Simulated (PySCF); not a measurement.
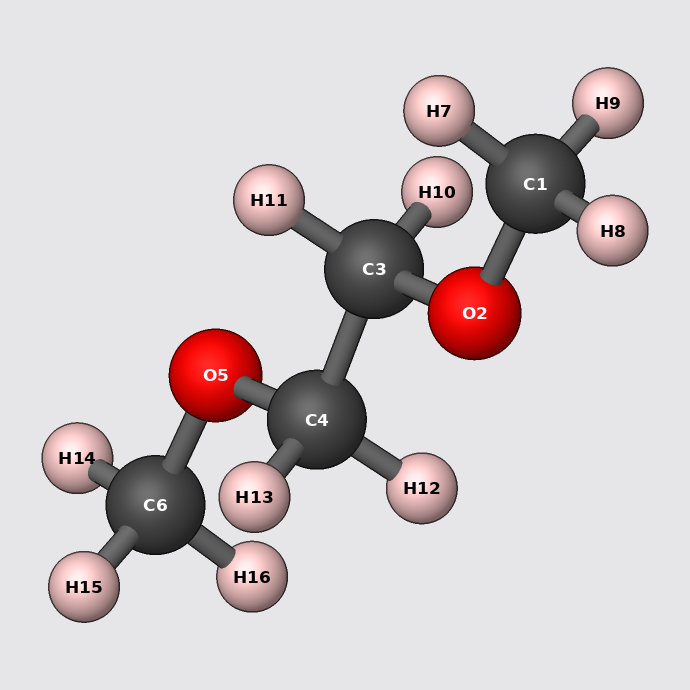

Computed geometry: PBE0-D3(BJ)/def2-SVP optimisation. No frequency run is at hand to confirm it as a minimum. Properties computed with GIAO PBE0/pcSseg-1 NMR shielding, non-relativistic, gas phase (PySCF 2.14.0). Principal shieldings σ11 ≤ σ22 ≤ σ33, span Ω = σ33 − σ11, skew κ = 3(σiso − σ22)/Ω.

Give the shielding tensors of the C atoms.

| atom | σ11 | σ22 | σ33 | σiso | Ω | κ |
| --- | --- | --- | --- | --- | --- | --- |
| C1, C6 | 94.5 | 97.5 | 182.6 | 124.9 | 88.1 | 0.93 |
| C3, C4 | 80.5 | 90.4 | 162.9 | 111.3 | 82.4 | 0.76 |

Shieldings and span in ppm.

Run time: the PBE0/pcSseg-1 NMR shielding run behind this (16 atoms in its input) took 10 s of wall time on one thread of Arm Neoverse V2, with a peak memory of 0.73 GiB. The host was shared with other jobs, which can slow a run.
